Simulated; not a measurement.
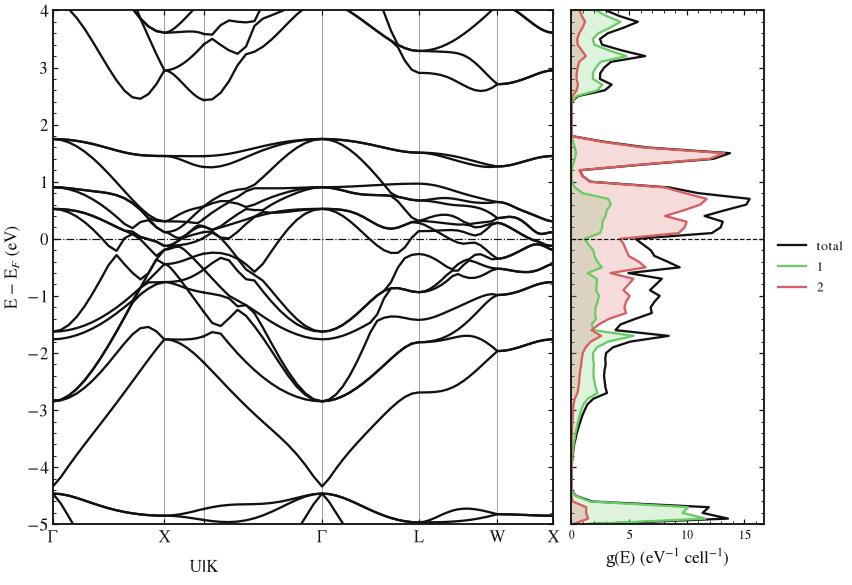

Band structure and density of states. Energies are counted from the Fermi level. The partial curves are projected on Löwdin-orthogonalised atomic shells.

Calculation on BeGa₂C₂, space group Fd-3m, 10 atoms in the cell; a = 6.48 Å, b = 6.48 Å, c = 6.48 Å, α = 60.00°, β = 60.00°, γ = 60.00°.

Computed with an electronic-structure code: DFT PBE, scalar-relativistic, plane waves, PAW, no spin polarisation, 8×8×8 k mesh, Gaussian smearing of 0.1 eV.

Q: The numbered curves are projections. Which is which? The candidates: C, Ga.

A: 1 is Ga; 2 is C.

Q: Does this material conduct, going by its bands?

A: A metal: bands cross the Fermi level along this path.

The structure is an invented one, so it need not be a known or stable phase.

Run time: the PBE single point behind this (10 atoms in its input) needed 4.8 min (wall time) on one thread of Arm Neoverse N1, with a peak memory of 0.85 GiB. The host was shared, and the program was a development build.
